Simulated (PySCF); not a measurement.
# Zn2: the SCF solver's settings

The same problem is solved with other solver options, one edit a run.

The runs use PySCF 2.14.0; each script names its method and basis.

4 further runs of the same task are left out: 4 that didn't finish.

### Step 1. Where the work starts

Zn2: 2 atoms, charge 0, spin multiplicity 1.

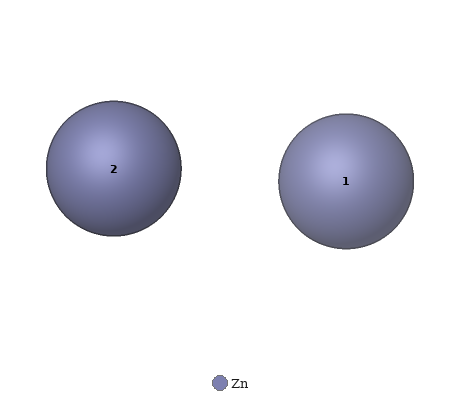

Start geometry, drawn with zinc blue; atoms are numbered from 1 in the order of the file.

### Step 2. The base run

Input file input.py:

```python
from pyscf import gto, scf, mp

mol = gto.M(
    atom='Zn 0 0 0; Zn 0 0 2.499',
    basis='pcseg-1',
    charge=0,
    spin=0,
    verbose=4,
)
mf = scf.RHF(mol)
mf.kernel()
mp.MP2(mf, frozen=10).kernel()
mf.dip_moment()
print('orbital energies (hartree):', mf.mo_energy[..., max(0, mol.nelec[1]-3):mol.nelec[0]+3].round(4))
```

Started as:

```
> python input.py
```

The log of this run is left out.

In short: E(SCF) = -3555.113301 Eh, 8 cycles, E(MP2) − E(SCF) = -0.60033 Eh, μ = 0.00 D (of the SCF density).

The bond length is a typed value, not an optimised one.

### Step 3. Damping 0.8

Run 1 changes damping: none → 0.8.

Changes to input.py since step 2:

```diff
@@ -10,2 +10,4 @@
 mf = scf.RHF(mol)
+mf.damp = 0.8
+mf.diis_start_cycle = 8
 mf.kernel()
```

Started as:

```
> python input.py
```

The program printed, cut to the lines that bear on the results:

```text
[lines on the frontier levels of each cycle are left out]
PySCF version 2.14.0

[INPUT] verbose = 4
[INPUT] num. atoms = 2
[INPUT] num. electrons = 60
[INPUT] charge = 0
[INPUT] spin (= nelec alpha-beta = 2S) = 0
[INPUT] symmetry False subgroup None
[INPUT] Mole.unit = angstrom
[INPUT] Symbol           X                Y                Z      unit          X                Y                Z       unit  Magmom
[INPUT]  1 Zn     0.000000000000   0.000000000000   0.000000000000 AA    0.000000000000   0.000000000000   0.000000000000 Bohr   0.0
[INPUT]  2 Zn     0.000000000000   0.000000000000   2.499000000000 AA    0.000000000000   0.000000000000   4.722425585288 Bohr   0.0

nuclear repulsion = 190.580027942377
number of shells = 8
number of NR pGTOs = 162
number of NR cGTOs = 62
basis = pcseg-1
ecp = {}

******** <class 'pyscf.scf.hf.RHF'> ********
method = RHF
initial guess = minao
damping factor = 0.8
level_shift factor = 0
DIIS = <class 'pyscf.scf.diis.CDIIS'>
diis_start_cycle = 8
diis_space = 8
diis_damp = 0
SCF conv_tol = 1e-09
SCF conv_tol_grad = None
SCF max_cycles = 50
direct_scf = True
direct_scf_tol = 1e-13
Set gradient conv threshold to 3.16228e-05
Initial guess from minao.
init E= -3554.385712324
cycle= 1 E= -3555.10511269698  delta_E= -0.719  |g|=  0.2  |ddm|=  1.8
cycle= 2 E= -3555.10905478745  delta_E= -0.00394  |g|= 0.131  |ddm|= 0.0474
cycle= 3 E= -3555.11089235843  delta_E= -0.00184  |g|= 0.0879  |ddm|= 0.0298
cycle= 4 E= -3555.11181519947  delta_E= -0.000923  |g|= 0.0602  |ddm|= 0.0206
cycle= 5 E= -3555.11231776349  delta_E= -0.000503  |g|= 0.0425  |ddm|= 0.0162
cycle= 6 E= -3555.11261481329  delta_E= -0.000297  |g|= 0.0313  |ddm|= 0.0142
cycle= 7 E= -3555.11280393611  delta_E= -0.000189  |g|= 0.0241  |ddm|= 0.0131
cycle= 8 E= -3555.11321095668  delta_E= -0.000407  |g|= 0.0151  |ddm|= 0.0613
cycle= 9 E= -3555.11327823541  delta_E= -6.73e-05  |g|= 0.00845  |ddm|= 0.0496
cycle= 10 E= -3555.11329531013  delta_E= -1.71e-05  |g|= 0.00242  |ddm|= 0.00863
cycle= 11 E= -3555.11330050885  delta_E= -5.2e-06  |g|= 0.000633  |ddm|= 0.0153
cycle= 12 E= -3555.11330076538  delta_E= -2.57e-07  |g|= 9.36e-05  |ddm|= 0.00357
cycle= 13 E= -3555.11330077246  delta_E= -7.08e-09  |g|= 1.54e-05  |ddm|= 0.000283
cycle= 14 E= -3555.11330077252  delta_E= -6.05e-11  |g|= 1.22e-06  |ddm|= 4.42e-05
Extra cycle  E= -3555.11330077253  delta_E= -1.18e-11  |g|= 4.91e-07  |ddm|= 3.18e-06
converged SCF energy = -3555.11330077253

******** <class 'pyscf.mp.mp2.RMP2'> ********
nocc = 20, nmo = 52
frozen orbitals 10
E(RMP2) = -3555.71362797172  E_corr = -0.600327199187963
E(SCS-RMP2) = -3555.64841039829  E_corr = -0.535109625764861
E_corr(same-spin) = -0.213788092223878
E_corr(oppo-spin) = -0.386539106964084
Dipole moment(X, Y, Z, Debye): -0.00000,  0.00000,  0.00000
orbital energies (hartree): [-0.7738 -0.3855 -0.2291  0.111   0.1708  0.1708]
```

Wall time 1.5 s (1 thread, shared host).

Result: E(SCF) = -3555.113301 Eh (no change), 14 cycles, E(MP2) − E(SCF) = -0.60033 Eh, μ = 0.00 D (of the SCF density).

The script also starts DIIS later, which adds to the count of cycles.

### Step 4. DIIS space off

Run 2 changes DIIS space: default → off.

Changes to input.py since step 2:

```diff
@@ -10,2 +10,3 @@
 mf = scf.RHF(mol)
+mf.diis = False
 mf.kernel()
```

Started as:

```
> python input.py
```

The program printed:

```text
PySCF version 2.14.0

[INPUT] verbose = 4
[INPUT] num. atoms = 2
[INPUT] num. electrons = 60
[INPUT] charge = 0
[INPUT] spin (= nelec alpha-beta = 2S) = 0
[INPUT] symmetry False subgroup None
[INPUT] Mole.unit = angstrom
[INPUT] Symbol           X                Y                Z      unit          X                Y                Z       unit  Magmom
[INPUT]  1 Zn     0.000000000000   0.000000000000   0.000000000000 AA    0.000000000000   0.000000000000   0.000000000000 Bohr   0.0
[INPUT]  2 Zn     0.000000000000   0.000000000000   2.499000000000 AA    0.000000000000   0.000000000000   4.722425585288 Bohr   0.0

nuclear repulsion = 190.580027942377
number of shells = 8
number of NR pGTOs = 162
number of NR cGTOs = 62
basis = pcseg-1
ecp = {}

******** <class 'pyscf.scf.hf.RHF'> ********
method = RHF
initial guess = minao
damping factor = 0
level_shift factor = 0
DIIS disabled
SCF conv_tol = 1e-09
SCF conv_tol_grad = None
SCF max_cycles = 50
direct_scf = True
direct_scf_tol = 1e-13
Set gradient conv threshold to 3.16228e-05
Initial guess from minao.
init E= -3554.385712324
  HOMO = -0.165362313036458  LUMO = 0.14431902384862  gap/eV = 8.42686
cycle= 1 E= -3555.10511269698  delta_E= -0.719  |g|=  0.2  |ddm|=  1.8
  HOMO = -0.239366891568555  LUMO = 0.102615632130114  gap/eV = 9.30582
cycle= 2 E= -3555.11014609003  delta_E= -0.00503  |g|= 0.14  |ddm|= 0.235
  HOMO = -0.225283939312684  LUMO = 0.118924777316259  gap/eV = 9.36640
cycle= 3 E= -3555.11173661547  delta_E= -0.00159  |g|= 0.101  |ddm|= 0.255
  HOMO = -0.232829604703303  LUMO = 0.107591630174186  gap/eV = 9.26333
cycle= 4 E= -3555.1125126067  delta_E= -0.000776  |g|= 0.0714  |ddm|= 0.123
  HOMO = -0.226864257014006  LUMO = 0.11430145785287  gap/eV = 9.28359
cycle= 5 E= -3555.11288848978  delta_E= -0.000376  |g|= 0.0523  |ddm|= 0.113
  HOMO = -0.230885270454912  LUMO = 0.109039699562957  gap/eV = 9.24983
cycle= 6 E= -3555.11308776047  delta_E= -0.000199  |g|= 0.0374  |ddm|= 0.0703
  HOMO = -0.227866932380138  LUMO = 0.112594171583275  gap/eV = 9.26442
cycle= 7 E= -3555.11318915287  delta_E= -0.000101  |g|= 0.0272  |ddm|= 0.0553
  HOMO = -0.229987612376126  LUMO = 0.109939683647617  gap/eV = 9.24989
cycle= 8 E= -3555.11324276773  delta_E= -5.36e-05  |g|= 0.0196  |ddm|= 0.0379
  HOMO = -0.228428991556438  LUMO = 0.111815066781951  gap/eV = 9.25851
cycle= 9 E= -3555.11327042555  delta_E= -2.77e-05  |g|= 0.0142  |ddm|= 0.0283
  HOMO = -0.22954189321103  LUMO = 0.110443287790794  gap/eV = 9.25147
cycle= 10 E= -3555.1132849682  delta_E= -1.45e-05  |g|= 0.0102  |ddm|= 0.02
  HOMO = -0.228731941917622  LUMO = 0.111426422284383  gap/eV = 9.25618
cycle= 11 E= -3555.11329251358  delta_E= -7.55e-06  |g|= 0.00739  |ddm|= 0.0146
  HOMO = -0.229314190847914  LUMO = 0.110712835345948  gap/eV = 9.25261
cycle= 12 E= -3555.11329646707  delta_E= -3.95e-06  |g|= 0.00533  |ddm|= 0.0105
  HOMO = -0.228892252752766  LUMO = 0.111226788612852  gap/eV = 9.25511
cycle= 13 E= -3555.11329852408  delta_E= -2.06e-06  |g|= 0.00385  |ddm|= 0.00762
  HOMO = -0.229196432531483  LUMO = 0.110854827944445  gap/eV = 9.25327
cycle= 14 E= -3555.1132995998  delta_E= -1.08e-06  |g|= 0.00278  |ddm|= 0.00549
  HOMO = -0.228976404166369  LUMO = 0.11112321694976  gap/eV = 9.25458
cycle= 15 E= -3555.11330016031  delta_E= -5.61e-07  |g|= 0.00201  |ddm|= 0.00397
  HOMO = -0.229135213779766  LUMO = 0.110929193503689  gap/eV = 9.25362
cycle= 16 E= -3555.11330045312  delta_E= -2.93e-07  |g|= 0.00145  |ddm|= 0.00287
  HOMO = -0.229020427054125  LUMO = 0.111069289494403  gap/eV = 9.25431
cycle= 17 E= -3555.11330060581  delta_E= -1.53e-07  |g|= 0.00105  |ddm|= 0.00207
  HOMO = -0.229103317861584  LUMO = 0.110968055730534  gap/eV = 9.25381
cycle= 18 E= -3555.11330068554  delta_E= -7.97e-08  |g|= 0.000758  |ddm|= 0.0015
  HOMO = -0.22904342416839  LUMO = 0.111041172448627  gap/eV = 9.25417
cycle= 19 E= -3555.11330072712  delta_E= -4.16e-08  |g|= 0.000548  |ddm|= 0.00108
  HOMO = -0.229086684193565  LUMO = 0.110988347308715  gap/eV = 9.25391
cycle= 20 E= -3555.11330074883  delta_E= -2.17e-08  |g|= 0.000396  |ddm|= 0.000781
  HOMO = -0.22905543041701  LUMO = 0.111026504817251  gap/eV = 9.25410
cycle= 21 E= -3555.11330076016  delta_E= -1.13e-08  |g|= 0.000286  |ddm|= 0.000564
  HOMO = -0.229078006391399  LUMO = 0.110998938838426  gap/eV = 9.25397
cycle= 22 E= -3555.11330076607  delta_E= -5.91e-09  |g|= 0.000206  |ddm|= 0.000407
  HOMO = -0.229061697015886  LUMO = 0.111018851634617  gap/eV = 9.25406
cycle= 23 E= -3555.11330076917  delta_E= -3.09e-09  |g|= 0.000149  |ddm|= 0.000294
  HOMO = -0.229073478433358  LUMO = 0.111004466523589  gap/eV = 9.25399
cycle= 24 E= -3555.11330077076  delta_E= -1.6e-09  |g|= 0.000108  |ddm|= 0.000213
  HOMO = -0.229064967487882  LUMO = 0.11101485806566  gap/eV = 9.25404
cycle= 25 E= -3555.11330077161  delta_E= -8.41e-10  |g|= 7.78e-05  |ddm|= 0.000154
  HOMO = -0.229071115644452  LUMO = 0.111007351247729  gap/eV = 9.25401
cycle= 26 E= -3555.11330077205  delta_E= -4.42e-10  |g|= 5.62e-05  |ddm|= 0.000111
  HOMO = -0.229066674236384  LUMO = 0.111012774076883  gap/eV = 9.25403
cycle= 27 E= -3555.11330077227  delta_E= -2.26e-10  |g|= 4.06e-05  |ddm|= 8.02e-05
  HOMO = -0.229069882652845  LUMO = 0.111008856660656  gap/eV = 9.25401
cycle= 28 E= -3555.11330077239  delta_E= -1.14e-10  |g|= 2.93e-05  |ddm|= 5.79e-05
  HOMO = -0.229067564913695  LUMO = 0.111011686560746  gap/eV = 9.25403
Extra cycle  E= -3555.11330077245  delta_E= -6.18e-11  |g|= 2.12e-05  |ddm|= 4.18e-05
converged SCF energy = -3555.11330077245

******** <class 'pyscf.mp.mp2.RMP2'> ********
nocc = 20, nmo = 52
frozen orbitals 10
E(RMP2) = -3555.7136306821  E_corr = -0.600329909651959
E(SCS-RMP2) = -3555.64841275638  E_corr = -0.535111983931512
E_corr(same-spin) = -0.213789124212506
E_corr(oppo-spin) = -0.386540785439453
Dipole moment(X, Y, Z, Debye):  0.00000,  0.00000,  0.00000
orbital energies (hartree): [-0.7738 -0.3854 -0.2291  0.111   0.1708  0.1708]
```

It took 1.6 s on 1 thread, shared host.

This run: E(SCF) = -3555.113301 Eh (no change), 28 cycles, E(MP2) − E(SCF) = -0.60033 Eh, μ = 0.00 D (of the SCF density).

### Step 5. DIIS space 12

Run 3 changes DIIS space: default → 12.

Changes to input.py since step 2:

```diff
@@ -10,2 +10,3 @@
 mf = scf.RHF(mol)
+mf.diis_space = 12
 mf.kernel()
```

Started as:

```
> python input.py
```

The program printed, cut to the lines that bear on the results:

```text
[lines on the frontier levels of each cycle are left out]
PySCF version 2.14.0

[INPUT] verbose = 4
[INPUT] num. atoms = 2
[INPUT] num. electrons = 60
[INPUT] charge = 0
[INPUT] spin (= nelec alpha-beta = 2S) = 0
[INPUT] symmetry False subgroup None
[INPUT] Mole.unit = angstrom
[INPUT] Symbol           X                Y                Z      unit          X                Y                Z       unit  Magmom
[INPUT]  1 Zn     0.000000000000   0.000000000000   0.000000000000 AA    0.000000000000   0.000000000000   0.000000000000 Bohr   0.0
[INPUT]  2 Zn     0.000000000000   0.000000000000   2.499000000000 AA    0.000000000000   0.000000000000   4.722425585288 Bohr   0.0

nuclear repulsion = 190.580027942377
number of shells = 8
number of NR pGTOs = 162
number of NR cGTOs = 62
basis = pcseg-1
ecp = {}

******** <class 'pyscf.scf.hf.RHF'> ********
method = RHF
initial guess = minao
damping factor = 0
level_shift factor = 0
DIIS = <class 'pyscf.scf.diis.CDIIS'>
diis_start_cycle = 1
diis_space = 12
diis_damp = 0
SCF conv_tol = 1e-09
SCF conv_tol_grad = None
SCF max_cycles = 50
direct_scf = True
direct_scf_tol = 1e-13
Set gradient conv threshold to 3.16228e-05
Initial guess from minao.
init E= -3554.385712324
cycle= 1 E= -3555.10511269698  delta_E= -0.719  |g|=  0.2  |ddm|=  1.8
cycle= 2 E= -3555.11014609003  delta_E= -0.00503  |g|= 0.14  |ddm|= 0.235
cycle= 3 E= -3555.11317856281  delta_E= -0.00303  |g|= 0.0144  |ddm|= 0.15
cycle= 4 E= -3555.11328002242  delta_E= -0.000101  |g|= 0.00384  |ddm|= 0.0511
cycle= 5 E= -3555.1132996104  delta_E= -1.96e-05  |g|= 0.00105  |ddm|= 0.0296
cycle= 6 E= -3555.11330074359  delta_E= -1.13e-06  |g|= 0.000195  |ddm|= 0.00743
cycle= 7 E= -3555.11330077201  delta_E= -2.84e-08  |g|= 3.66e-05  |ddm|= 0.000617
cycle= 8 E= -3555.11330077252  delta_E= -5.07e-10  |g|= 3.56e-06  |ddm|= 0.0001
Extra cycle  E= -3555.11330077252  delta_E= -3.64e-12  |g|= 1.05e-06  |ddm|= 7.76e-06
converged SCF energy = -3555.11330077252

******** <class 'pyscf.mp.mp2.RMP2'> ********
nocc = 20, nmo = 52
frozen orbitals 10
E(RMP2) = -3555.71362799078  E_corr = -0.600327218259338
E(SCS-RMP2) = -3555.64841041529  E_corr = -0.535109642770175
E_corr(same-spin) = -0.213788099008881
E_corr(oppo-spin) = -0.386539119250457
Dipole moment(X, Y, Z, Debye):  0.00000,  0.00000,  0.00000
orbital energies (hartree): [-0.7738 -0.3855 -0.2291  0.111   0.1708  0.1708]
```

Wall time 1.4 s (1 thread, shared host).

Outcome: E(SCF) = -3555.113301 Eh (no change), 8 cycles, E(MP2) − E(SCF) = -0.60033 Eh, μ = 0.00 D (of the SCF density).

(Part 1 of 2 ends here.)
